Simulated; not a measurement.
# Molecular dynamics of WClF$_{6}$ (part 1 of 2)

System: WClF$_{6}$, multiplicity 2.
Method: UKS PBE/def2-SVP.

It belongs to a series of runs on one base structure; here: dynamics from the highest image of the converged band. Figures and captions count atoms from 1; the log counts them from 0 in places.

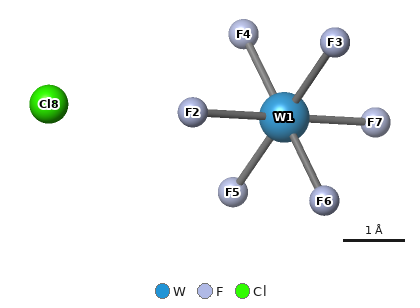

The input geometry (ball-and-stick view, seen at a tilt; atoms are numbered from 1 in the order of the input). Sticks mark near contacts.

## Input
```yaml
crystal:
  periodic: [false, false, false]
  atoms:
    - { symbol: W, position_ang: [0.007205, -0.007203, -0.070403] }
    - { symbol: F, position_ang: [0.034395, -0.034383, 1.797137] }
    - { symbol: F, position_ang: [1.867834, -0.005755, -0.090675] }
    - { symbol: F, position_ang: [0.006745, 1.853251, -0.038331] }
    - { symbol: F, position_ang: [-1.853248, -0.006743, -0.038322] }
    - { symbol: F, position_ang: [0.005757, -1.867831, -0.090665] }
    - { symbol: F, position_ang: [-0.018321, 0.018314, -1.929323] }
    - { symbol: Cl, position_ang: [-0.050368, 0.05035, 4.610582] }
magnetization:
  spin_polarized: true
  initial_magnetization: 1
basis:
  gaussian: { orbitals: def2-SVP }
hamiltonian:
  xc: pbe
md:
  timestep: 0.5
  n_steps: 158
  ensemble: nve
  temperature: 100.0
  initial_velocities: maxwell_boltzmann
  seed: 8159
```

Command:
```bash
dft run input.yaml --threads 4 --pin off --max-ram 5120MiB --backend cpu --events-out ev --progress --plain --runs-dir out
```

## What the program printed
```
Engine: dft, aarch64-unknown-linux-gnu
Functional definition: PBE
  parameter kappa = 0.804
  parameter beta = 0.06672455060314922
  exchange = pbe_x(kappa = kappa, mu = beta*pi^2/3)
  correlation = pbe_c(beta = beta)
1390 factors; their error is unknown
mean field evaluation 1: about -30606.9559 eV, gradient 6.2e1 eV
mean field evaluation 2: about -30421.0202 eV, gradient 2.2e2 eV
mean field evaluation 4: about -30616.8448 eV, gradient 3.1e1 eV
mean field evaluation 8: about -30620.3674 eV, gradient 7.2e-1 eV
mean field evaluation 16: about -30620.2890 eV, gradient 9.2e-2 eV
mean field evaluation 32: about -30620.2890 eV, gradient 1.0e-4 eV
mean field evaluation 64: about -30620.2509 eV, gradient 1.2e-1 eV
mean field -30620.28900166 eV, -1125.2748656337 hartree, gradient 4.6e-6 eV, S^2 0.751581; 6 other end points of the search recorded, 0 dependent functions left out
the calculation of the forces begins
reference -30620.28907307 eV, -1125.2748682580 hartree; 43, 42 occupied and 91, 92 virtual orbitals, 1390 factors
md step     0: t =     0.00 fs  T =   100.0 K  F+E_penalty+E_count = -30620.28900166 eV  E_kin = 0.077556 eV  conserved = -30620.21144566 eV  (201 SCF iters)
these checks for a lower state are left out or cut short: starts, cluster_reference, orbital_swaps, neighbouring_geometries, increment
1390 factors; their error is unknown
mean field evaluation 96: about -30620.2888 eV, gradient 1.1e-5 eV
mean field -30620.28878261 eV, -1125.2748575837 hartree, gradient 1.8e-6 eV, S^2 0.751581; 0 other end points of the search recorded, 0 dependent functions left out
the calculation of the forces begins
reference -30620.28885402 eV, -1125.2748602081 hartree; 43, 42 occupied and 91, 92 virtual orbitals, 1390 factors
md step     1: t =     0.50 fs  T =    99.7 K  F+E_penalty+E_count = -30620.28878261 eV  E_kin = 0.077337 eV  conserved = -30620.21144536 eV  (72 SCF iters)
[... from here on the SCF iterations and repeated set-up lines of each step are left out, up to the last step ...]
md step     2: t =     1.00 fs  T =    98.9 K  F+E_penalty+E_count = -30620.28814436 eV  E_kin = 0.076700 eV  conserved = -30620.21144464 eV  (72 SCF iters)
md step     3: t =     1.50 fs  T =    97.5 K  F+E_penalty+E_count = -30620.28709816 eV  E_kin = 0.075655 eV  conserved = -30620.21144351 eV  (106 SCF iters)
md step     4: t =     2.00 fs  T =    95.7 K  F+E_penalty+E_count = -30620.28566170 eV  E_kin = 0.074220 eV  conserved = -30620.21144200 eV  (106 SCF iters)
md step     5: t =     2.50 fs  T =    93.4 K  F+E_penalty+E_count = -30620.28385889 eV  E_kin = 0.072419 eV  conserved = -30620.21144013 eV  (72 SCF iters)
md step     6: t =     3.00 fs  T =    90.6 K  F+E_penalty+E_count = -30620.28171936 eV  E_kin = 0.070281 eV  conserved = -30620.21143793 eV  (72 SCF iters)
md step     7: t =     3.50 fs  T =    87.5 K  F+E_penalty+E_count = -30620.27927799 eV  E_kin = 0.067843 eV  conserved = -30620.21143544 eV  (72 SCF iters)
md step     8: t =     4.00 fs  T =    84.0 K  F+E_penalty+E_count = -30620.27657434 eV  E_kin = 0.065142 eV  conserved = -30620.21143270 eV  (72 SCF iters)
md step     9: t =     4.50 fs  T =    80.2 K  F+E_penalty+E_count = -30620.27365204 eV  E_kin = 0.062222 eV  conserved = -30620.21142984 eV  (77 SCF iters)
md step    10: t =     5.00 fs  T =    76.2 K  F+E_penalty+E_count = -30620.27055781 eV  E_kin = 0.059131 eV  conserved = -30620.21142674 eV  (76 SCF iters)
md step    11: t =     5.50 fs  T =    72.1 K  F+E_penalty+E_count = -30620.26734112 eV  E_kin = 0.055918 eV  conserved = -30620.21142354 eV  (76 SCF iters)
md step    12: t =     6.00 fs  T =    67.9 K  F+E_penalty+E_count = -30620.26405318 eV  E_kin = 0.052633 eV  conserved = -30620.21142036 eV  (76 SCF iters)
md step    13: t =     6.50 fs  T =    63.6 K  F+E_penalty+E_count = -30620.26074585 eV  E_kin = 0.049329 eV  conserved = -30620.21141709 eV  (74 SCF iters)
md step    14: t =     7.00 fs  T =    59.4 K  F+E_penalty+E_count = -30620.25747131 eV  E_kin = 0.046057 eV  conserved = -30620.21141388 eV  (73 SCF iters)
md step    15: t =     7.50 fs  T =    55.3 K  F+E_penalty+E_count = -30620.25428084 eV  E_kin = 0.042870 eV  conserved = -30620.21141077 eV  (72 SCF iters)
md step    16: t =     8.00 fs  T =    51.3 K  F+E_penalty+E_count = -30620.25122412 eV  E_kin = 0.039816 eV  conserved = -30620.21140781 eV  (72 SCF iters)
md step    17: t =     8.50 fs  T =    47.6 K  F+E_penalty+E_count = -30620.24834837 eV  E_kin = 0.036943 eV  conserved = -30620.21140505 eV  (72 SCF iters)
md step    18: t =     9.00 fs  T =    44.2 K  F+E_penalty+E_count = -30620.24569777 eV  E_kin = 0.034295 eV  conserved = -30620.21140270 eV  (72 SCF iters)
md step    19: t =     9.50 fs  T =    41.1 K  F+E_penalty+E_count = -30620.24331211 eV  E_kin = 0.031912 eV  conserved = -30620.21140048 eV  (74 SCF iters)
md step    20: t =    10.00 fs  T =    38.5 K  F+E_penalty+E_count = -30620.24122711 eV  E_kin = 0.029829 eV  conserved = -30620.21139857 eV  (73 SCF iters)
md step    21: t =    10.50 fs  T =    36.2 K  F+E_penalty+E_count = -30620.23947316 eV  E_kin = 0.028076 eV  conserved = -30620.21139702 eV  (74 SCF iters)
md step    22: t =    11.00 fs  T =    34.4 K  F+E_penalty+E_count = -30620.23807507 eV  E_kin = 0.026679 eV  conserved = -30620.21139585 eV  (73 SCF iters)
md step    23: t =    11.50 fs  T =    33.1 K  F+E_penalty+E_count = -30620.23705164 eV  E_kin = 0.025657 eV  conserved = -30620.21139506 eV  (97 SCF iters)
md step    24: t =    12.00 fs  T =    32.3 K  F+E_penalty+E_count = -30620.23641542 eV  E_kin = 0.025021 eV  conserved = -30620.21139468 eV  (96 SCF iters)
md step    25: t =    12.50 fs  T =    31.9 K  F+E_penalty+E_count = -30620.23617251 eV  E_kin = 0.024778 eV  conserved = -30620.21139471 eV  (60 SCF iters)
md step    26: t =    13.00 fs  T =    32.1 K  F+E_penalty+E_count = -30620.23632251 eV  E_kin = 0.024927 eV  conserved = -30620.21139513 eV  (74 SCF iters)
md step    27: t =    13.50 fs  T =    32.8 K  F+E_penalty+E_count = -30620.23685860 eV  E_kin = 0.025463 eV  conserved = -30620.21139595 eV  (74 SCF iters)
md step    28: t =    14.00 fs  T =    34.0 K  F+E_penalty+E_count = -30620.23776769 eV  E_kin = 0.026371 eV  conserved = -30620.21139715 eV  (74 SCF iters)
md step    29: t =    14.50 fs  T =    35.6 K  F+E_penalty+E_count = -30620.23903067 eV  E_kin = 0.027632 eV  conserved = -30620.21139870 eV  (73 SCF iters)
md step    30: t =    15.00 fs  T =    37.7 K  F+E_penalty+E_count = -30620.24062282 eV  E_kin = 0.029222 eV  conserved = -30620.21140057 eV  (74 SCF iters)
md step    31: t =    15.50 fs  T =    40.1 K  F+E_penalty+E_count = -30620.24251422 eV  E_kin = 0.031111 eV  conserved = -30620.21140273 eV  (76 SCF iters)
md step    32: t =    16.00 fs  T =    42.9 K  F+E_penalty+E_count = -30620.24467015 eV  E_kin = 0.033265 eV  conserved = -30620.21140502 eV  (73 SCF iters)
md step    33: t =    16.50 fs  T =    46.0 K  F+E_penalty+E_count = -30620.24705224 eV  E_kin = 0.035645 eV  conserved = -30620.21140765 eV  (73 SCF iters)
md step    34: t =    17.00 fs  T =    49.3 K  F+E_penalty+E_count = -30620.24961828 eV  E_kin = 0.038208 eV  conserved = -30620.21141040 eV  (74 SCF iters)
md step    35: t =    17.50 fs  T =    52.7 K  F+E_penalty+E_count = -30620.25232362 eV  E_kin = 0.040910 eV  conserved = -30620.21141332 eV  (73 SCF iters)
md step    36: t =    18.00 fs  T =    56.4 K  F+E_penalty+E_count = -30620.25512147 eV  E_kin = 0.043705 eV  conserved = -30620.21141632 eV  (72 SCF iters)
md step    37: t =    18.50 fs  T =    60.0 K  F+E_penalty+E_count = -30620.25796386 eV  E_kin = 0.046545 eV  conserved = -30620.21141935 eV  (73 SCF iters)
md step    38: t =    19.00 fs  T =    63.7 K  F+E_penalty+E_count = -30620.26080232 eV  E_kin = 0.049380 eV  conserved = -30620.21142236 eV  (73 SCF iters)
md step    39: t =    19.50 fs  T =    67.3 K  F+E_penalty+E_count = -30620.26358863 eV  E_kin = 0.052163 eV  conserved = -30620.21142532 eV  (72 SCF iters)
md step    40: t =    20.00 fs  T =    70.7 K  F+E_penalty+E_count = -30620.26627553 eV  E_kin = 0.054847 eV  conserved = -30620.21142817 eV  (72 SCF iters)
md step    41: t =    20.50 fs  T =    74.0 K  F+E_penalty+E_count = -30620.26881739 eV  E_kin = 0.057387 eV  conserved = -30620.21143079 eV  (72 SCF iters)
md step    42: t =    21.00 fs  T =    77.0 K  F+E_penalty+E_count = -30620.27117115 eV  E_kin = 0.059738 eV  conserved = -30620.21143331 eV  (72 SCF iters)
md step    43: t =    21.50 fs  T =    79.8 K  F+E_penalty+E_count = -30620.27329641 eV  E_kin = 0.061861 eV  conserved = -30620.21143552 eV  (72 SCF iters)
md step    44: t =    22.00 fs  T =    82.2 K  F+E_penalty+E_count = -30620.27515670 eV  E_kin = 0.063719 eV  conserved = -30620.21143756 eV  (72 SCF iters)
md step    45: t =    22.50 fs  T =    84.2 K  F+E_penalty+E_count = -30620.27671940 eV  E_kin = 0.065280 eV  conserved = -30620.21143932 eV  (72 SCF iters)
md step    46: t =    23.00 fs  T =    85.8 K  F+E_penalty+E_count = -30620.27795657 eV  E_kin = 0.066516 eV  conserved = -30620.21144077 eV  (72 SCF iters)
md step    47: t =    23.50 fs  T =    86.9 K  F+E_penalty+E_count = -30620.27884528 eV  E_kin = 0.067403 eV  conserved = -30620.21144189 eV  (73 SCF iters)
md step    48: t =    24.00 fs  T =    87.6 K  F+E_penalty+E_count = -30620.27936799 eV  E_kin = 0.067925 eV  conserved = -30620.21144265 eV  (72 SCF iters)
md step    49: t =    24.50 fs  T =    87.8 K  F+E_penalty+E_count = -30620.27951280 eV  E_kin = 0.068070 eV  conserved = -30620.21144305 eV  (72 SCF iters)
md step    50: t =    25.00 fs  T =    87.5 K  F+E_penalty+E_count = -30620.27927370 eV  E_kin = 0.067831 eV  conserved = -30620.21144308 eV  (72 SCF iters)
md step    51: t =    25.50 fs  T =    86.7 K  F+E_penalty+E_count = -30620.27865068 eV  E_kin = 0.067208 eV  conserved = -30620.21144273 eV  (197 SCF iters)
md step    52: t =    26.00 fs  T =    85.4 K  F+E_penalty+E_count = -30620.27764981 eV  E_kin = 0.066208 eV  conserved = -30620.21144200 eV  (72 SCF iters)
md step    53: t =    26.50 fs  T =    83.6 K  F+E_penalty+E_count = -30620.27628320 eV  E_kin = 0.064842 eV  conserved = -30620.21144091 eV  (73 SCF iters)
md step    54: t =    27.00 fs  T =    81.4 K  F+E_penalty+E_count = -30620.27456889 eV  E_kin = 0.063129 eV  conserved = -30620.21143945 eV  (73 SCF iters)
md step    55: t =    27.50 fs  T =    78.8 K  F+E_penalty+E_count = -30620.27253069 eV  E_kin = 0.061093 eV  conserved = -30620.21143766 eV  (73 SCF iters)
md step    56: t =    28.00 fs  T =    75.8 K  F+E_penalty+E_count = -30620.27019789 eV  E_kin = 0.058762 eV  conserved = -30620.21143563 eV  (74 SCF iters)
md step    57: t =    28.50 fs  T =    72.4 K  F+E_penalty+E_count = -30620.26760466 eV  E_kin = 0.056171 eV  conserved = -30620.21143323 eV  (73 SCF iters)
md step    58: t =    29.00 fs  T =    68.8 K  F+E_penalty+E_count = -30620.26479012 eV  E_kin = 0.053359 eV  conserved = -30620.21143069 eV  (73 SCF iters)
md step    59: t =    29.50 fs  T =    64.9 K  F+E_penalty+E_count = -30620.26179701 eV  E_kin = 0.050369 eV  conserved = -30620.21142782 eV  (73 SCF iters)
md step    60: t =    30.00 fs  T =    60.9 K  F+E_penalty+E_count = -30620.25867185 eV  E_kin = 0.047247 eV  conserved = -30620.21142478 eV  (73 SCF iters)
md step    61: t =    30.50 fs  T =    56.8 K  F+E_penalty+E_count = -30620.25546376 eV  E_kin = 0.044042 eV  conserved = -30620.21142161 eV  (73 SCF iters)
md step    62: t =    31.00 fs  T =    52.6 K  F+E_penalty+E_count = -30620.25222381 eV  E_kin = 0.040805 eV  conserved = -30620.21141836 eV  (74 SCF iters)
md step    63: t =    31.50 fs  T =    48.5 K  F+E_penalty+E_count = -30620.24900414 eV  E_kin = 0.037589 eV  conserved = -30620.21141511 eV  (75 SCF iters)
md step    64: t =    32.00 fs  T =    44.4 K  F+E_penalty+E_count = -30620.24585717 eV  E_kin = 0.034445 eV  conserved = -30620.21141189 eV  (74 SCF iters)
md step    65: t =    32.50 fs  T =    40.5 K  F+E_penalty+E_count = -30620.24283459 eV  E_kin = 0.031426 eV  conserved = -30620.21140876 eV  (73 SCF iters)
md step    66: t =    33.00 fs  T =    36.9 K  F+E_penalty+E_count = -30620.23998652 eV  E_kin = 0.028581 eV  conserved = -30620.21140580 eV  (75 SCF iters)
md step    67: t =    33.50 fs  T =    33.5 K  F+E_penalty+E_count = -30620.23736057 eV  E_kin = 0.025958 eV  conserved = -30620.21140304 eV  (73 SCF iters)
md step    68: t =    34.00 fs  T =    30.4 K  F+E_penalty+E_count = -30620.23500092 eV  E_kin = 0.023600 eV  conserved = -30620.21140054 eV  (75 SCF iters)
md step    69: t =    34.50 fs  T =    27.8 K  F+E_penalty+E_count = -30620.23294752 eV  E_kin = 0.021549 eV  conserved = -30620.21139836 eV  (74 SCF iters)
md step    70: t =    35.00 fs  T =    25.6 K  F+E_penalty+E_count = -30620.23123530 eV  E_kin = 0.019839 eV  conserved = -30620.21139654 eV  (72 SCF iters)
md step    71: t =    35.50 fs  T =    23.9 K  F+E_penalty+E_count = -30620.22989344 eV  E_kin = 0.018498 eV  conserved = -30620.21139511 eV  (73 SCF iters)
md step    72: t =    36.00 fs  T =    22.6 K  F+E_penalty+E_count = -30620.22894480 eV  E_kin = 0.017551 eV  conserved = -30620.21139410 eV  (72 SCF iters)
md step    73: t =    36.50 fs  T =    21.9 K  F+E_penalty+E_count = -30620.22840545 eV  E_kin = 0.017012 eV  conserved = -30620.21139354 eV  (75 SCF iters)
md step    74: t =    37.00 fs  T =    21.8 K  F+E_penalty+E_count = -30620.22828429 eV  E_kin = 0.016891 eV  conserved = -30620.21139346 eV  (74 SCF iters)
md step    75: t =    37.50 fs  T =    22.2 K  F+E_penalty+E_count = -30620.22858284 eV  E_kin = 0.017189 eV  conserved = -30620.21139382 eV  (74 SCF iters)
md step    76: t =    38.00 fs  T =    23.1 K  F+E_penalty+E_count = -30620.22929523 eV  E_kin = 0.017901 eV  conserved = -30620.21139465 eV  (70 SCF iters)
md step    77: t =    38.50 fs  T =    24.5 K  F+E_penalty+E_count = -30620.23040820 eV  E_kin = 0.019012 eV  conserved = -30620.21139592 eV  (71 SCF iters)
md step    78: t =    39.00 fs  T =    26.4 K  F+E_penalty+E_count = -30620.23190144 eV  E_kin = 0.020504 eV  conserved = -30620.21139761 eV  (72 SCF iters)
md step    79: t =    39.50 fs  T =    28.8 K  F+E_penalty+E_count = -30620.23374786 eV  E_kin = 0.022348 eV  conserved = -30620.21139970 eV  (73 SCF iters)
md step    80: t =    40.00 fs  T =    31.6 K  F+E_penalty+E_count = -30620.23591417 eV  E_kin = 0.024512 eV  conserved = -30620.21140213 eV  (74 SCF iters)
md step    81: t =    40.50 fs  T =    34.8 K  F+E_penalty+E_count = -30620.23836149 eV  E_kin = 0.026957 eV  conserved = -30620.21140487 eV  (74 SCF iters)
md step    82: t =    41.00 fs  T =    38.2 K  F+E_penalty+E_count = -30620.24104610 eV  E_kin = 0.029638 eV  conserved = -30620.21140785 eV  (74 SCF iters)
md step    83: t =    41.50 fs  T =    41.9 K  F+E_penalty+E_count = -30620.24392025 eV  E_kin = 0.032509 eV  conserved = -30620.21141103 eV  (74 SCF iters)
md step    84: t =    42.00 fs  T =    45.8 K  F+E_penalty+E_count = -30620.24693311 eV  E_kin = 0.035519 eV  conserved = -30620.21141434 eV  (74 SCF iters)
md step    85: t =    42.50 fs  T =    49.8 K  F+E_penalty+E_count = -30620.25003167 eV  E_kin = 0.038614 eV  conserved = -30620.21141773 eV  (75 SCF iters)
md step    86: t =    43.00 fs  T =    53.8 K  F+E_penalty+E_count = -30620.25316173 eV  E_kin = 0.041741 eV  conserved = -30620.21142112 eV  (67 SCF iters)
md step    87: t =    43.50 fs  T =    57.8 K  F+E_penalty+E_count = -30620.25626892 eV  E_kin = 0.044844 eV  conserved = -30620.21142447 eV  (73 SCF iters)
md step    88: t =    44.00 fs  T =    61.7 K  F+E_penalty+E_count = -30620.25929962 eV  E_kin = 0.047872 eV  conserved = -30620.21142770 eV  (73 SCF iters)
md step    89: t =    44.50 fs  T =    65.5 K  F+E_penalty+E_count = -30620.26220188 eV  E_kin = 0.050771 eV  conserved = -30620.21143069 eV  (73 SCF iters)
md step    90: t =    45.00 fs  T =    69.0 K  F+E_penalty+E_count = -30620.26492661 eV  E_kin = 0.053493 eV  conserved = -30620.21143353 eV  (72 SCF iters)
md step    91: t =    45.50 fs  T =    72.2 K  F+E_penalty+E_count = -30620.26742793 eV  E_kin = 0.055992 eV  conserved = -30620.21143612 eV  (72 SCF iters)
md step    92: t =    46.00 fs  T =    75.1 K  F+E_penalty+E_count = -30620.26966426 eV  E_kin = 0.058226 eV  conserved = -30620.21143839 eV  (72 SCF iters)
md step    93: t =    46.50 fs  T =    77.6 K  F+E_penalty+E_count = -30620.27159876 eV  E_kin = 0.060159 eV  conserved = -30620.21144021 eV  (72 SCF iters)
md step    94: t =    47.00 fs  T =    79.6 K  F+E_penalty+E_count = -30620.27320042 eV  E_kin = 0.061759 eV  conserved = -30620.21144177 eV  (66 SCF iters)
md step    95: t =    47.50 fs  T =    81.2 K  F+E_penalty+E_count = -30620.27444375 eV  E_kin = 0.063001 eV  conserved = -30620.21144294 eV  (66 SCF iters)
md step    96: t =    48.00 fs  T =    82.3 K  F+E_penalty+E_count = -30620.27530969 eV  E_kin = 0.063866 eV  conserved = -30620.21144370 eV  (109 SCF iters)
md step    97: t =    48.50 fs  T =    83.0 K  F+E_penalty+E_count = -30620.27578568 eV  E_kin = 0.064342 eV  conserved = -30620.21144404 eV  (109 SCF iters)
md step    98: t =    49.00 fs  T =    83.1 K  F+E_penalty+E_count = -30620.27586579 eV  E_kin = 0.064422 eV  conserved = -30620.21144397 eV  (67 SCF iters)
md step    99: t =    49.50 fs  T =    82.7 K  F+E_penalty+E_count = -30620.27555081 eV  E_kin = 0.064107 eV  conserved = -30620.21144348 eV  (73 SCF iters)
md step   100: t =    50.00 fs  T =    81.8 K  F+E_penalty+E_count = -30620.27484809 eV  E_kin = 0.063405 eV  conserved = -30620.21144260 eV  (73 SCF iters)
md step   101: t =    50.50 fs  T =    80.4 K  F+E_penalty+E_count = -30620.27377139 eV  E_kin = 0.062330 eV  conserved = -30620.21144133 eV  (72 SCF iters)
md step   102: t =    51.00 fs  T =    78.5 K  F+E_penalty+E_count = -30620.27234058 eV  E_kin = 0.060901 eV  conserved = -30620.21143971 eV  (72 SCF iters)
md step   103: t =    51.50 fs  T =    76.3 K  F+E_penalty+E_count = -30620.27058126 eV  E_kin = 0.059144 eV  conserved = -30620.21143776 eV  (73 SCF iters)
md step   104: t =    52.00 fs  T =    73.6 K  F+E_penalty+E_count = -30620.26852430 eV  E_kin = 0.057089 eV  conserved = -30620.21143551 eV  (73 SCF iters)
md step   105: t =    52.50 fs  T =    70.6 K  F+E_penalty+E_count = -30620.26620527 eV  E_kin = 0.054772 eV  conserved = -30620.21143301 eV  (190 SCF iters)
md step   106: t =    53.00 fs  T =    67.3 K  F+E_penalty+E_count = -30620.26366389 eV  E_kin = 0.052234 eV  conserved = -30620.21143039 eV  (72 SCF iters)
md step   107: t =    53.50 fs  T =    63.8 K  F+E_penalty+E_count = -30620.26094308 eV  E_kin = 0.049516 eV  conserved = -30620.21142751 eV  (72 SCF iters)
md step   108: t =    54.00 fs  T =    60.2 K  F+E_penalty+E_count = -30620.25808866 eV  E_kin = 0.046664 eV  conserved = -30620.21142452 eV  (73 SCF iters)
md step   109: t =    54.50 fs  T =    56.4 K  F+E_penalty+E_count = -30620.25514827 eV  E_kin = 0.043727 eV  conserved = -30620.21142145 eV  (110 SCF iters)
md step   110: t =    55.00 fs  T =    52.5 K  F+E_penalty+E_count = -30620.25217069 eV  E_kin = 0.040752 eV  conserved = -30620.21141837 eV  (110 SCF iters)
md step   111: t =    55.50 fs  T =    48.7 K  F+E_penalty+E_count = -30620.24920505 eV  E_kin = 0.037790 eV  conserved = -30620.21141541 eV  (112 SCF iters)
md step   112: t =    56.00 fs  T =    45.0 K  F+E_penalty+E_count = -30620.24629973 eV  E_kin = 0.034887 eV  conserved = -30620.21141245 eV  (101 SCF iters)
md step   113: t =    56.50 fs  T =    41.4 K  F+E_penalty+E_count = -30620.24350205 eV  E_kin = 0.032092 eV  conserved = -30620.21140961 eV  (99 SCF iters)
md step   114: t =    57.00 fs  T =    38.0 K  F+E_penalty+E_count = -30620.24085713 eV  E_kin = 0.029450 eV  conserved = -30620.21140696 eV  (101 SCF iters)
md step   115: t =    57.50 fs  T =    34.8 K  F+E_penalty+E_count = -30620.23840729 eV  E_kin = 0.027003 eV  conserved = -30620.21140453 eV  (73 SCF iters)
md step   116: t =    58.00 fs  T =    32.0 K  F+E_penalty+E_count = -30620.23619142 eV  E_kin = 0.024789 eV  conserved = -30620.21140248 eV  (67 SCF iters)
md step   117: t =    58.50 fs  T =    29.5 K  F+E_penalty+E_count = -30620.23424393 eV  E_kin = 0.022843 eV  conserved = -30620.21140060 eV  (67 SCF iters)
md step   118: t =    59.00 fs  T =    27.3 K  F+E_penalty+E_count = -30620.23259490 eV  E_kin = 0.021196 eV  conserved = -30620.21139905 eV  (67 SCF iters)
```

Timing: the PBE/def2-SVP dynamics run behind this (8 atoms in its input) took 27 min (wall time) on 4 threads of Arm Neoverse V1, with a peak memory of 0.38 GiB. The host was shared with other jobs. The program was a development build.
